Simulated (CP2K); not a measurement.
**Core excitations of fumaronitrile**

Wanted: line positions and strengths at the N K edge of fumaronitrile.

Program: CP2K 2026.2. Level of theory: linear-response TDDFT with core-valence separation, all-electron GAPW. Results are calculated unless marked as measured.

**1. The structure**

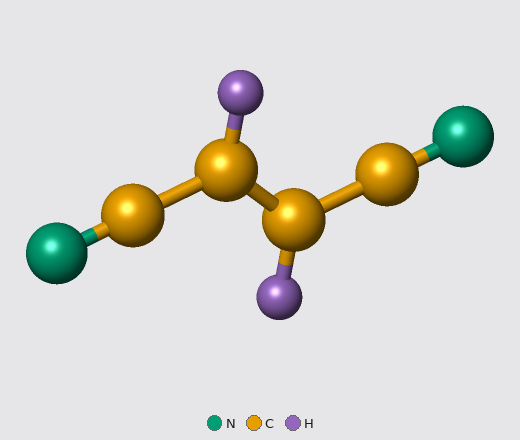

The cell as given, tilted (nitrogen teal, carbon orange, hydrogen purple).

Bond lengths: N1–C2 1.159 Å, C2–C3 1.419 Å, C3–C4 1.340 Å, C4–C5 1.419 Å, C5–N6 1.159 Å, C3–H7 1.086 Å, C4–H8 1.086 Å. Angles: N1–C2–C3 179.4°, C2–C3–C4 121.6°, C2–C3–H7 117.0°, C4–C3–H7 121.4°, C3–C4–C5 121.6°, C3–C4–H8 121.4°, C5–C4–H8 117.0°, C4–C5–N6 179.4°.

**2. Geometry**

The start structure is a rough guess, built from the bonding pattern.

Contents of run.inp:

```
&GLOBAL
  PROJECT mol
  RUN_TYPE GEO_OPT
  PRINT_LEVEL LOW
  PREFERRED_DIAG_LIBRARY SCALAPACK
&END GLOBAL
&MOTION
  &GEO_OPT
    OPTIMIZER BFGS
    MAX_ITER 60
    MAX_FORCE 6.0E-4
    MAX_DR 6.0E-3
    RMS_DR 3.0E-3
  &END GEO_OPT
&END MOTION
&FORCE_EVAL
  &DFT
    BASIS_SET_FILE_NAME BASIS_MOLOPT_UZH
    POTENTIAL_FILE_NAME POTENTIAL_UZH
    CHARGE 0
    &MGRID
      CUTOFF 320
      REL_CUTOFF 40
    &END MGRID
    &SCF
      EPS_SCF 1.0E-6
      MAX_SCF 60
    &END SCF
    &XC
      &XC_FUNCTIONAL PBE
      &END XC_FUNCTIONAL
    &END XC
  &END DFT
  &SUBSYS
    &CELL
      ABC 13 13 13
      PERIODIC XYZ
    &END CELL
    &TOPOLOGY
      &CENTER_COORDINATES
      &END CENTER_COORDINATES
    &END TOPOLOGY
    &COORD
      N     2.934600    0.507700   -0.144200
      C     1.850900    0.163300    0.079200
      C     0.518900   -0.249700    0.342400
      C    -0.518900    0.249700   -0.342400
      C    -1.850900   -0.163300   -0.079200
      N    -2.934600   -0.507700    0.144200
      H     0.378100   -0.989300    1.124600
      H    -0.378100    0.989300   -1.124600
    &END COORD
    &KIND N
      BASIS_SET TZV2P-MOLOPT-PBE-GTH-q5
      POTENTIAL GTH-PBE-q5
    &END KIND
    &KIND C
      BASIS_SET TZV2P-MOLOPT-PBE-GTH-q4
      POTENTIAL GTH-PBE-q4
    &END KIND
    &KIND H
      BASIS_SET TZV2P-MOLOPT-PBE-GTH-q1
      POTENTIAL GTH-PBE-q1
    &END KIND
  &END SUBSYS
&END FORCE_EVAL
```

Run with:

```bash
$ OMP_NUM_THREADS=2 cp2k.psmp -i run.inp -o run.out
```

Numbers of over 12 decimals in the logs are rounded to 6 here.

Log:

```text
 [... set-up and first SCF ...]
    15 DIIS/Diag.  0.11E-05    1.4     0.00000088       -43.7481634150 -1.17E-11
  *** SCF run converged in    15 steps ***
  Electronic density on regular grids:        -28.0000000004       -0.0000000004
  Core density on regular grids:               27.9999999982       -0.0000000018
  Total charge density on r-space grids:       -0.0000000022
  Total charge density g-space grids:          -0.0000000022
  Overlap energy of the core charge distribution:               1.48382e-05
[...]
Total charge density on r-space grids:       -0.0000000016
  Total charge density g-space grids:          -0.0000000016
  Overlap energy of the core charge distribution:               1.18369e-05
  Self energy of the core charge distribution:               -105.834496
  Core Hamiltonian energy:                                     31.712739
  Hartree energy:                                              42.843831
  Exchange-correlation energy:                                -12.471272
  Total energy:                                               -43.749186
 ENERGY| Total FORCE_EVAL ( QS ) energy [hartree]            -43.749186
```

Wall time 4.4 min (2 threads of Arm Neoverse V1, shared host); peak memory 1.2 GiB.

The optimisation converged. Bond lengths (Å): N1–C2 1.169, C2–C3 1.422, C3–C4 1.354, C4–C5 1.422, C5–N6 1.169, C–H 1.091.

**3. N K edge, PBEh(45%), aug-cc-pVDZ**

One atom of each bonding pattern is excited: N1 (bonded to C), counted 2 times.

Contents of run.inp:

```
&GLOBAL
  PROJECT mol
  RUN_TYPE ENERGY
  PRINT_LEVEL LOW
  PREFERRED_DIAG_LIBRARY SCALAPACK
&END GLOBAL
&FORCE_EVAL
  &DFT
    BASIS_SET_FILE_NAME EMSL_BASIS_SETS
    POTENTIAL_FILE_NAME POTENTIAL
    AUTO_BASIS RI_XAS MEDIUM
    CHARGE 0
    &MGRID
      CUTOFF 300
      REL_CUTOFF 50
      NGRIDS 5
    &END MGRID
    &QS
      METHOD GAPW
    &END QS
    &POISSON
      PERIODIC NONE
      PSOLVER WAVELET
    &END POISSON
    &SCF
      SCF_GUESS ATOMIC
      EPS_SCF 1.0E-07
      MAX_SCF 60
    &END SCF
    &XC
      &XC_FUNCTIONAL
        &HYB_GGA_XC_PBEH
          _BETA 0.45
        &END HYB_GGA_XC_PBEH
      &END XC_FUNCTIONAL
      &HF
        FRACTION 0.45
        &MEMORY
          MAX_MEMORY 3600
        &END MEMORY
      &END HF
    &END XC
    &XAS_TDP
      &DONOR_STATES
        DEFINE_EXCITED BY_INDEX
        ATOM_LIST 1
        STATE_TYPES 1s
        N_SEARCH 6
        LOCALIZE
      &END DONOR_STATES
      TAMM_DANCOFF T
      N_EXCITED 30
      GRID N 150 200
      &KERNEL
        RI_REGION 3
        &XC_FUNCTIONAL
          &HYB_GGA_XC_PBEH
            _BETA 0.45
          &END HYB_GGA_XC_PBEH
        &END XC_FUNCTIONAL
        &EXACT_EXCHANGE
          FRACTION 0.45
        &END EXACT_EXCHANGE
      &END KERNEL
    &END XAS_TDP
    &LOCALIZE
    &END LOCALIZE
  &END DFT
  &SUBSYS
    &CELL
      ABC 14 14 14
      PERIODIC NONE
    &END CELL
    &TOPOLOGY
      &CENTER_COORDINATES
      &END CENTER_COORDINATES
    &END TOPOLOGY
    &COORD
      N     2.966510    0.537879   -0.180643
      C     1.866681    0.203036    0.029859
      C     0.545664   -0.233134    0.326191
      C    -0.545664    0.233134   -0.326191
      C    -1.866681   -0.203036   -0.029859
      N    -2.966510   -0.537879    0.180643
      H     0.445609   -0.975563    1.119656
      H    -0.445609    0.975563   -1.119656
    &END COORD
    &KIND N
      BASIS_SET aug-cc-pVDZ
      POTENTIAL ALL
    &END KIND
    &KIND C
      BASIS_SET aug-cc-pVDZ
      POTENTIAL ALL
    &END KIND
    &KIND H
      BASIS_SET aug-cc-pVDZ
      POTENTIAL ALL
    &END KIND
  &END SUBSYS
&END FORCE_EVAL
```

Log:

```text
[banner, memory and clock lines left out]
 [... set-up lines ...]
 [... banner ...]
 TOTAL NUMBERS AND MAXIMUM NUMBERS
  Total number of            - Atomic kinds:                                   3
                             - Atoms:                                          8
                             - Shell sets:                                    58
                             - Shells:                                        64
                             - Primitive Cartesian functions:                116
                             - Cartesian basis functions:                    168
                             - Spherical basis functions:                    156
  Maximum angular momentum of the orbital basis functions:                     2
 SCF PARAMETERS         Density guess:                                    ATOMIC
                        max_scf:                                              60
                        max_scf_history:                                       0
                        max_diis:                                              4
                        eps_scf:                                        1.00E-07
                        eps_scf_history:                                0.00E+00
                        eps_diis:                                       1.00E-01
                        eps_eigval:                                     1.00E-05
                        level_shift [a.u.]:                             0.000000
                        Mixing method:                           DIRECT_P_MIXING
                        No outer SCF
 Extrapolation method: initial_guess
 Number of electrons:                                                         40
 Number of occupied orbitals:                                                 20
 Number of molecular orbitals:                                                20
 Number of orbital functions:                                                156
 Number of independent orbital functions:                                    156
 SCF WAVEFUNCTION OPTIMIZATION
  Step     Update method      Time    Convergence         Total energy    Change
     1 P_Mix/Diag. 0.40E+00   10.4     1.86513111      -264.0877765593 -2.64E+02
     2 P_Mix/Diag. 0.40E+00    3.2     1.23975732      -263.3850737553  7.03E-01
     3 P_Mix/Diag. 0.40E+00    3.3     0.62154075      -263.0794174528  3.06E-01
     4 P_Mix/Diag. 0.40E+00    3.1     0.37572207      -262.9389293571  1.40E-01
     5 P_Mix/Diag. 0.40E+00    3.2     0.21073381      -262.8705158654  6.84E-02
     6 P_Mix/Diag. 0.40E+00    3.2     0.12324230      -262.8353764182  3.51E-02
     7 P_Mix/Diag. 0.40E+00    3.2     0.07127513      -262.8165024617  1.89E-02
     8 DIIS/Diag.  0.28E-02    3.2     0.06359938      -262.8060095482  1.05E-02
     9 DIIS/Diag.  0.30E-03    3.1     0.00042322      -262.7915527263  1.45E-02
    10 DIIS/Diag.  0.20E-03    3.2     0.00043276      -262.7915530134 -2.87E-07
    11 DIIS/Diag.  0.19E-03    3.3     0.00024046      -262.7915530896 -7.62E-08
    12 DIIS/Diag.  0.99E-04    3.3     0.00011827      -262.7915531126 -2.30E-08
    13 DIIS/Diag.  0.88E-05    3.3     0.00000841      -262.7915531203 -7.73E-09
    14 DIIS/Diag.  0.91E-06    3.1     0.00000181      -262.7915531204 -6.57E-11
    15 DIIS/Diag.  0.49E-06    3.1     0.00000089      -262.7915531204 -3.13E-12
    16 DIIS/Diag.  0.22E-06    3.1     0.00000033      -262.7915531204 -8.53E-13
    17 DIIS/Diag.  0.48E-07    3.1     0.00000007      -262.7915531204  5.68E-14
  *** SCF run converged in    17 steps ***
  Electronic density on regular grids:        -28.8445880462       11.1554119538
  Core density on regular grids:               40.0000000000       -0.0000000000
  Hard and soft densities (Lebedev):         -184.8004272757     -173.6450149996
  Total Rho_soft + Rho1_hard - Rho1_soft      -40.0000003223
  Total charge density (r-space):              -0.0000003223
  Total Rho_soft + Rho0_soft (g-space):        -0.0000003754
  Overlap energy of the core charge distribution:               4.75413e-05
  Self energy of the core charge distribution:               -214.871088
  Core Hamiltonian energy:                                    -43.841610
  Hartree energy:                                              82.204589
  Exchange-correlation energy:                                 -7.678911
  Hartree-Fock Exchange energy:                               -15.503470
  GAPW| Exc from hard and soft atomic rho1:                   -12.555666
  GAPW| local Eh = 1 center integrals:                        -50.545444
  Total energy:                                              -262.791553
  !===========================================================================!
  !                              XAS TDP                                      !
  !    Starting TDDFPT driven X-rays absorption spectroscopy calculations     !
  !===========================================================================!
  # Create and initialize the XAS_TDP environment
 LOCALIZE| The spread relative to a set of orbitals is computed
 LOCALIZE| Orbitals to be localized: Those with index between          1 and        6
 LOCALIZE| Spread defined by the Berry phase operator
 LOCALIZE| Optimal unitary transformation generated by Jacobi algorithm
  XAS_TDP| Reference calculation: Restricted Closed-Shell Kohn-Sham
  XAS_TDP| Tamm-Dancoff Approximation (TDA): On
  XAS_TDP| Transition Dipole Representation: VELOCITY
  XAS_TDP| EPS_PGF_XAS: 1.0E-05 (= EPS_PGF_ORB)
  XAS_TDP| EPS_FILTER: 1.0E-10
  XAS_TDP| Radial Grid(s) Info: Kind,  na,  nr
                                   N, 150, 200
  XAS_TDP| RI Region's Radius:  3.00 Ang
  XAS_TDP| XC Kernel Functional(s) used for the kernel:
 [... set-up lines ...]
  XAS_TDP| Exact Exchange Kernel: Yes
  EXACT_EXCHANGE| Scale: 0.450
  EXACT_EXCHANGE| Potential : Coulomb
  EXACT_EXCHANGE| EPS_SCREENING: 1.0E-08
  XAS_TDP| Overlap matrix occupation:  1.00
  # Localizing core orbitals for better identification
    Spread Functional     sum_in -w_i ln(|z_in|^2)    sum_in w_i(1-|z_in|^2)
                          sum_in w_i(1-|z_in|^2)/n
    Initial Spread (Berry) :               136.8877063591       59.2667714326
                                             9.8777952388
    Localization by iterative Jacobi rotation
    Localization  for spin   1 converged in      3 iterations
    Spread Functional     sum_in -w_i ln(|z_in|^2)    sum_in w_i(1-|z_in|^2)
                          sum_in w_i(1-|z_in|^2)/n
    Total Spread (Berry) :                   0.5356208387        0.5351620358
                                             0.0891936726
  # Diagonalize localized MOs wrt the KS matrix in the subspace of each excited
    atom for better donor state identification.
  # Assign the relevant subset of the    6  lowest energy MOs to excited atoms
                    Associated    Associated        Distance to   MO spread (Ang^2)
  Spin  MO index    atom index     atom kind    MO center (Ang)   -w_i ln(|z_ij|^2)
     1         1             1             N          2.299E-04           1.984E-02
  # Integrating the xc kernel on the atomic grids ...
      Excited atom, natoms in RI_REGION:
                 1                    3
  # Computing the RI 3-center Coulomb integrals ...
  # Computing the RI 3-center Exchange integrals for batch    1(/   1) of 1 atoms of kind: N
  # Start of calculations for donor state of type 1s for atom   1 of kind N
    The following localized MO(s) have been associated with the donor state(s)
    based on the overlap with the components of a minimal STO basis:
                                             Spin   MO index     overlap(sum)
                                                1          1          0.99397
    The next best overlap for spin 1 is 0.00000 for MO with index    1
    Mulliken population analysis retricted to the associated MO(s) yields:
                                                  Spin  MO index     charge
                                                     1         1      0.994
    Calculations done:
    First singlet XAS excitation energy (eV):                394.634201
  !===========================================================================!
  !     End of TDDFPT driven X-rays absorption spectroscopy calculations      !
  !===========================================================================!
 ENERGY| Total FORCE_EVAL ( QS ) energy [hartree]           -262.791553
```

Elapsed: 67 s, on 2 threads; peak memory 1.8 GiB; 1.9 min of CPU time.

156 basis functions. The leading line of an atom is its first one with 35 % of the strongest within 2.5 eV of its lowest line over the strength cut. The first lines with a strength over 0.0015, states within 0.01 eV together:

```tsv
atom	energy (eV)	states	strength, one atom
N1 (bonded to C), 2 alike	394.63	1	0.0449
	395.73	1	0.0559
	399.78	1	0.0130
	401.14	1	0.0016
	401.99	1	0.0017
	402.02	1	0.0032
	402.63	1	0.0019
```

On this uncorrected scale the thresholds (GW2X ionisation energy less its shift, from the run below) lie at N1 401.7 eV; lines above them are discretised continuum.

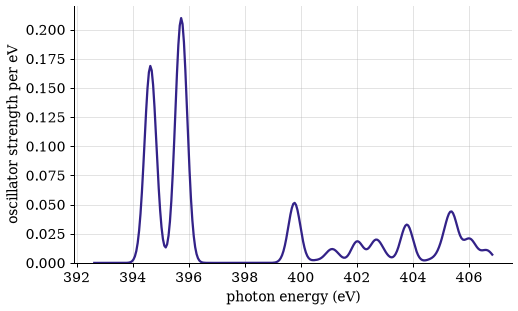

The N K spectrum of all atoms, Gaussian full width 0.5 eV.

**4. GW2X correction, N K edge**

Changed: GW2X switched on. The orbitals of the earlier run with this functional and basis are copied in, so most of the SCF is skipped.

run.inp: that of step 3 with these lines changed.

```diff
@@ -25,3 +25,3 @@
     &SCF
-      SCF_GUESS ATOMIC
+      SCF_GUESS RESTART
       EPS_SCF 1.0E-07
@@ -64,2 +64,4 @@
       &END KERNEL
+      &GW2X
+      &END GW2X
     &END XAS_TDP
```

Log:

```text
 [... SCF ...]
 Total energy:                                              -262.791553
 [...]
  # Start of calculations for donor state of type 1s for atom   1 of kind N
    The following localized MO(s) have been associated with the donor state(s)
    based on the overlap with the components of a minimal STO basis:
                                             Spin   MO index     overlap(sum)
                                                1          1          0.99397
    The next best overlap for spin 1 is 0.00000 for MO with index    1
    Mulliken population analysis retricted to the associated MO(s) yields:
                                                  Spin  MO index     charge
                                                     1         1      0.994
    - GW2X correction for donor MO with spin  1 and MO index    1:
                             iteration                convergence (eV)
                                     1                       13.195601
                                     2                        4.233332
                                     3                        0.140214
                                     4                        0.000122
      Final GW2X shift for this donor MO (eV):   5.247703
    Calculations done:
    First singlet XAS excitation energy (eV):                399.881903
    Ionization potentials for XPS (GW2X):                    406.961155
  !===========================================================================!
  !     End of TDDFPT driven X-rays absorption spectroscopy calculations      !
  !===========================================================================!
 ENERGY| Total FORCE_EVAL ( QS ) energy [hartree]           -261.505662
```

It took 18 s on 2 threads; peak memory 1.8 GiB; 29 s of CPU time.

The closing ENERGY line (-261.506 Ha) differs from the SCF total energy (-262.792 Ha); it is printed after the GW2X step and isn't used here.

Against PBEh(45%) in aug-cc-pVDZ, the leading line moves by +5.25 eV, to 399.88 eV.

```tsv
atom	GW2X shift (eV)	core ionisation energy (eV)	leading line (eV)	term value (eV)
N1	5.25	406.96	399.88	7.08
```

**5. Another functional, N K edge**

Changed: functional from PBEh(45%) to PBE0.

run.inp: that of step 3 with these lines changed.

```diff
@@ -32,3 +32,2 @@
         &HYB_GGA_XC_PBEH
-          _BETA 0.45
         &END HYB_GGA_XC_PBEH
@@ -36,3 +35,3 @@
       &HF
-        FRACTION 0.45
+        FRACTION 0.25
         &MEMORY
@@ -57,3 +56,2 @@
           &HYB_GGA_XC_PBEH
-            _BETA 0.45
           &END HYB_GGA_XC_PBEH
@@ -61,3 +59,3 @@
         &EXACT_EXCHANGE
-          FRACTION 0.45
+          FRACTION 0.25
         &END EXACT_EXCHANGE
```

Log:

```text
 [... SCF ...]
 Total energy:                                              -262.787115
 [...]
  # Start of calculations for donor state of type 1s for atom   1 of kind N
    The following localized MO(s) have been associated with the donor state(s)
    based on the overlap with the components of a minimal STO basis:
                                             Spin   MO index     overlap(sum)
                                                1          1          0.99265
    The next best overlap for spin 1 is 0.00000 for MO with index    1
    Mulliken population analysis retricted to the associated MO(s) yields:
                                                  Spin  MO index     charge
                                                     1         1      0.993
    Calculations done:
    First singlet XAS excitation energy (eV):                387.602985
  !===========================================================================!
  !     End of TDDFPT driven X-rays absorption spectroscopy calculations      !
  !===========================================================================!
 ENERGY| Total FORCE_EVAL ( QS ) energy [hartree]           -262.787115
```

It took 68 s on 2 threads; peak memory 1.8 GiB; 1.9 min of CPU time.

Against PBEh(45%) in aug-cc-pVDZ, the leading line moves by -7.03 eV, to 387.60 eV; the strength of N1's goes from 0.0449 to 0.0284. The next line of N1 over the strength cut lies 1.74 eV higher, against 1.10.

[end of part 1 of 2]

[Banner, clock and machine lines of the logs are left out without a mark of their own.]

[Logs are printed without paths, hosts, clocks, repeated set-up lines and the standing remarks that a program may print on its own settings, such as how far it seeks lower states.]

[Hosts, paths, dates, database ids (printed as entryN), source tags and the programs' standing remarks are cut or masked in the printed files.]
